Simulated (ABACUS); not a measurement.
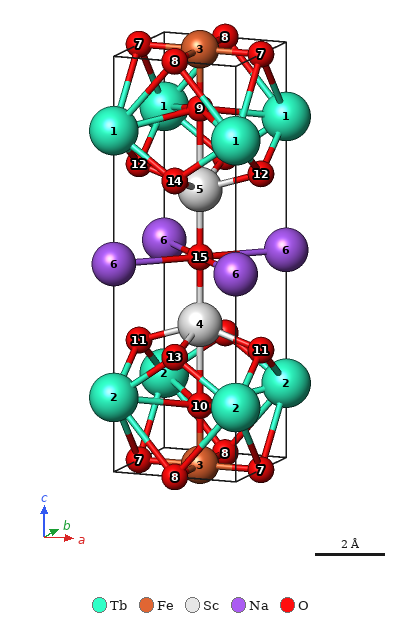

The structure as given in the input (ball-and-stick view of the cell of the calculation, seen slightly off an axis; atoms are numbered from 1 in the order of the input). An atom can appear more than once, as a periodic image.

NaTb2Sc2FeO9: band-structure run (part 1 of 3)

The run: band-structure run of NaTb2Sc2FeO9 (P4/mmm, 15 atoms in the cell). Method and program: Kohn-Sham DFT of a periodic cell, PBE, PseudoDojo NC SR 0.4.1 PBE standard, lanthanides 3+ (f in core), spin-polarised (ABACUS 3.10.1).

The structure was built on a prototype by a generator; it need not be a known phase. It belongs to a series of runs on one base structure; here: bands on the converged density.

Input file
```
INPUT_PARAMETERS
suffix              NaTb2Sc2FeO9
calculation         nscf
basis_type          lcao
pseudo_dir          ./
orbital_dir         ./
symmetry            -1
dft_functional      pbe
ecutwfc             100.0
pseudo_rcut         10
nspin               2
nbands              83
ks_solver           genelpa
smearing_method     fd
smearing_sigma      0.00367493
scf_thr             1e-07
scf_nmax            100
mixing_type         broyden
mixing_beta         0.4
init_chg            file
out_band            1
```

File STRU
```
ATOMIC_SPECIES
Tb 158.9254 Tb.upf
Fe 55.8450 Fe.upf
Sc 44.9559 Sc.upf
Na 22.9898 Na.upf
O 15.9990 O.upf

NUMERICAL_ORBITAL
Tb_confined-atom_8au_3s2p2d1f.orb
Fe_confined-atom_7au_3s2p2d1f.orb
Sc_confined-atom_8au_3s2p2d1f.orb
Na_confined-atom_9au_3s2p1d.orb
O_confined-atom_6au_2s2p1d.orb

LATTICE_CONSTANT
1.8897261246

LATTICE_VECTORS
3.8602700000 0.0000000000 0.0000000000
0.0000000000 3.8602700000 0.0000000000
0.0000000000 0.0000000000 12.4060400000

ATOMIC_POSITIONS
Direct

Tb
0.0
2
0.0000000000 0.0000000000 0.8210200000 1 1 1 mag 0
0.0000000000 0.0000000000 0.1789800000 1 1 1 mag 0

Fe
0.0
1
0.5000000000 0.5000000000 0.0000000000 1 1 1 mag 3

Sc
0.0
2
0.5000000000 0.5000000000 0.3374900000 1 1 1 mag 0
0.5000000000 0.5000000000 0.6625100000 1 1 1 mag 0

Na
0.0
1
0.0000000000 0.0000000000 0.5000000000 1 1 1 mag 0

O
0.0
9
0.0000000000 0.5000000000 0.0000000000 1 1 1 mag 0
0.5000000000 0.0000000000 0.0000000000 1 1 1 mag 0
0.5000000000 0.5000000000 0.8576700000 1 1 1 mag 0
0.5000000000 0.5000000000 0.1423300000 1 1 1 mag 0
0.0000000000 0.5000000000 0.2879000000 1 1 1 mag 0
0.0000000000 0.5000000000 0.7121000000 1 1 1 mag 0
0.5000000000 0.0000000000 0.2879000000 1 1 1 mag 0
0.5000000000 0.0000000000 0.7121000000 1 1 1 mag 0
0.5000000000 0.5000000000 0.5000000000 1 1 1 mag 0
```

File KPT
```
K_POINTS
12
Line
0.00000000 0.00000000 0.00000000 6 // G
0.00000000 0.50000000 0.00000000 6 // X
0.50000000 0.50000000 0.00000000 6 // M
0.00000000 0.00000000 0.00000000 6 // G
0.00000000 0.00000000 0.50000000 6 // Z
0.00000000 0.50000000 0.50000000 6 // R
0.50000000 0.50000000 0.50000000 6 // A
0.00000000 0.00000000 0.50000000 1 // Z
0.00000000 0.50000000 0.00000000 6 // X
0.00000000 0.50000000 0.50000000 1 // R
0.50000000 0.50000000 0.00000000 6 // M
0.50000000 0.50000000 0.50000000 1 // A
```

Hardware: 8 threads of Intel Xeon @ 2.50GHz (Skylake/Cascade Lake), 32 GiB of memory available, shared host.

Run as:
```bash
OMP_NUM_THREADS=1 mpirun -np 8 abacus > log
```

Output
```
ABACUS v3.10.1

               Atomic-orbital Based Ab-initio Computation at UStc

 ------------------------------------------------------------------------------------

 READING GENERAL INFORMATION
                           global_out_dir = OUT.NaTb2Sc2FeO9/
                           global_in_card = INPUT
                               pseudo_dir = ./
                              orbital_dir = ./
                                    DSIZE = 8
                                    GSIZE = 1

 READING UNITCELL INFORMATION
                                    ntype = 5
                  lattice constant (Bohr) = 1.88973
              lattice constant (Angstrom) = 1

 READING ATOM TYPE 1
                               atom label = Tb
                      L=0, number of zeta = 3
                      L=1, number of zeta = 2
                      L=2, number of zeta = 2
                      L=3, number of zeta = 1
             number of atom for this type = 2
               magnetization of element 1 = 0

 READING ATOM TYPE 2
                               atom label = Fe
                      L=0, number of zeta = 3
                      L=1, number of zeta = 2
                      L=2, number of zeta = 2
                      L=3, number of zeta = 1
             number of atom for this type = 1
               magnetization of element 2 = 3

 READING ATOM TYPE 3
                               atom label = Sc
                      L=0, number of zeta = 3
                      L=1, number of zeta = 2
                      L=2, number of zeta = 2
                      L=3, number of zeta = 1
             number of atom for this type = 2
               magnetization of element 3 = 0

 READING ATOM TYPE 4
                               atom label = Na
                      L=0, number of zeta = 3
                      L=1, number of zeta = 2
                      L=2, number of zeta = 1
             number of atom for this type = 1
               magnetization of element 4 = 0

 READING ATOM TYPE 5
                               atom label = O
                      L=0, number of zeta = 2
                      L=1, number of zeta = 2
                      L=2, number of zeta = 1
             number of atom for this type = 9
               magnetization of element 5 = 0

                        TOTAL ATOM NUMBER = 15
DIRECT COORDINATES
    atom                   x                   y                   z     mag                  vx                  vy                  vz
taud_Tb1            0.0000000000        0.0000000000        0.8210200000  0.0000        0.0000000000        0.0000000000        0.0000000000
taud_Tb2            0.0000000000        0.0000000000        0.1789800000  0.0000        0.0000000000        0.0000000000        0.0000000000
taud_Fe1            0.5000000000        0.5000000000        0.0000000000  3.0000        0.0000000000        0.0000000000        0.0000000000
taud_Sc1            0.5000000000        0.5000000000        0.3374900000  0.0000        0.0000000000        0.0000000000        0.0000000000
taud_Sc2            0.5000000000        0.5000000000        0.6625100000  0.0000        0.0000000000        0.0000000000        0.0000000000
taud_Na1            0.0000000000        0.0000000000        0.5000000000  0.0000        0.0000000000        0.0000000000        0.0000000000
taud_O1            0.0000000000        0.5000000000        0.0000000000  0.0000        0.0000000000        0.0000000000        0.0000000000
taud_O2            0.5000000000        0.0000000000        0.0000000000  0.0000        0.0000000000        0.0000000000        0.0000000000
taud_O3            0.5000000000        0.5000000000        0.8576700000  0.0000        0.0000000000        0.0000000000        0.0000000000
taud_O4            0.5000000000        0.5000000000        0.1423300000  0.0000        0.0000000000        0.0000000000        0.0000000000
taud_O5            0.0000000000        0.5000000000        0.2879000000  0.0000        0.0000000000        0.0000000000        0.0000000000
taud_O6            0.0000000000        0.5000000000        0.7121000000  0.0000        0.0000000000        0.0000000000        0.0000000000
taud_O7            0.5000000000        0.0000000000        0.2879000000  0.0000        0.0000000000        0.0000000000        0.0000000000
taud_O8            0.5000000000        0.0000000000        0.7121000000  0.0000        0.0000000000        0.0000000000        0.0000000000
taud_O9            0.5000000000        0.5000000000        0.5000000000  0.0000        0.0000000000        0.0000000000        0.0000000000

                          Volume (Bohr^3) = 1247.57
                             Volume (A^3) = 184.871

 Lattice vectors: (Cartesian coordinate: in unit of a_0)
             +3.86027                  +0                  +0
                   +0            +3.86027                  +0
                   +0                  +0             +12.406
 Reciprocal vectors: (Cartesian coordinate: in unit of 2 pi/a_0)
            +0.259049                  -0                  +0
                   -0           +0.259049                  -0
                   +0                  -0          +0.0806059
 The esolver type has been set to : ksdft_lcao

                PAO radial cut off (Bohr) = 10

 Read in pseudopotential file is Tb.upf
                     pseudopotential type = NC
          exchange-correlation functional = PBE
                 nonlocal core correction = 1
                        valence electrons = 11
                                     lmax = 3
                           number of zeta = 4
                     number of projectors = 7
                           L of projector = 0
                           L of projector = 0
                           L of projector = 1
                           L of projector = 1
                           L of projector = 2
                           L of projector = 2
                           L of projector = 3
                PAO radial cut off (Bohr) = 10

 Read in pseudopotential file is Fe.upf
                     pseudopotential type = NC
          exchange-correlation functional = PBE
                 nonlocal core correction = 1
                        valence electrons = 16
                                     lmax = 2
                           number of zeta = 4
                     number of projectors = 6
                           L of projector = 0
                           L of projector = 0
                           L of projector = 1
                           L of projector = 1
                           L of projector = 2
                           L of projector = 2
                PAO radial cut off (Bohr) = 10

 Read in pseudopotential file is Sc.upf
                     pseudopotential type = NC
          exchange-correlation functional = PBE
                 nonlocal core correction = 1
                        valence electrons = 11
                                     lmax = 2
                           number of zeta = 4
                     number of projectors = 6
                           L of projector = 0
                           L of projector = 0
                           L of projector = 1
                           L of projector = 1
                           L of projector = 2
                           L of projector = 2
                PAO radial cut off (Bohr) = 10

 Read in pseudopotential file is Na.upf
                     pseudopotential type = NC
          exchange-correlation functional = PBE
                 nonlocal core correction = 0
                        valence electrons = 9
                                     lmax = 1
                           number of zeta = 3
                     number of projectors = 4
                           L of projector = 0
                           L of projector = 0
                           L of projector = 1
                           L of projector = 1
                PAO radial cut off (Bohr) = 10

 Read in pseudopotential file is O.upf
                     pseudopotential type = NC
          exchange-correlation functional = PBE
                 nonlocal core correction = 1
                        valence electrons = 6
                                     lmax = 2
                           number of zeta = 2
                     number of projectors = 5
                           L of projector = 0
                           L of projector = 0
                           L of projector = 1
                           L of projector = 1
                           L of projector = 2
     initial pseudo atomic orbital number = 91
 The readin total magnetization is 3

 SETUP THE ELECTRONS NUMBER
            electron number of element Tb = 11
      total electron number of element Tb = 22
            electron number of element Fe = 16
      total electron number of element Fe = 16
            electron number of element Sc = 11
      total electron number of element Sc = 22
            electron number of element Na = 9
      total electron number of element Na = 9
             electron number of element O = 6
       total electron number of element O = 54
            AUTOSET number of electrons:  = 123
                           occupied bands = 62
                                   NLOCAL = 261
                                   NBANDS = 83
                                   NBANDS = 83
                                   NLOCAL = 261

%%%%%%%%%%%%%%%%%%%%%%%%%%%%%%%%%%%%%%%%%%%%%%%%%%%%%%%%%%%%%%%%%%%%%%%%%%%%%%%%%%%%%%%%%%%%%%%%%%%%%%%%%%
 Warning: the number of valence electrons in pseudopotential > 8 for Fe: [Ar] 3d6 4s2
 Warning: the number of valence electrons in pseudopotential > 3 for Sc: [Ar] 3d1 4s2
 Warning: the number of valence electrons in pseudopotential > 1 for Na: [Ne] 3s1
 Pseudopotentials with additional electrons can yield (more) accurate outcomes, but may be less efficient.
 If you're confident that your chosen pseudopotential is appropriate, you can safely ignore this warning.
%%%%%%%%%%%%%%%%%%%%%%%%%%%%%%%%%%%%%%%%%%%%%%%%%%%%%%%%%%%%%%%%%%%%%%%%%%%%%%%%%%%%%%%%%%%%%%%%%%%%%%%%%%

 SETUP THE PLANE WAVE BASIS
 energy cutoff for charge/potential (unit:Ry) = 400
            fft grid for charge/potential = [ 48, 48, 150 ]
                        fft grid division = [ 4, 4, 5 ]
        big fft grid for charge/potential = [ 12, 12, 30 ]
                                     nbxx = 576
                                     nrxx = 46080

 SETUP PLANE WAVES FOR CHARGE/POTENTIAL
                    number of plane waves = 168481
                         number of sticks = 1693

 PARALLEL PW FOR CHARGE/POTENTIAL
     PROC   COLUMNS(POT)             PW
        1            212          21064
        2            211          21059
        3            212          21064
        4            211          21059
        5            212          21060
        6            211          21059
        7            212          21058
        8            212          21058
 --------------- sum -------------------
        8           1693         168481
                            number of |g| = 7270
                                  max |g| = 36.1797
                                  min |g| = 0.0671065

----------- Double Check Mixing Parameters Begin ------------
mixing_type: broyden
mixing_beta: 0.4
mixing_gg0: 1
mixing_gg0_min: 0.1
mixing_beta_mag: 1.6
mixing_gg0_mag: 0
mixing_ndim: 8
----------- Double Check Mixing Parameters End ------------
```
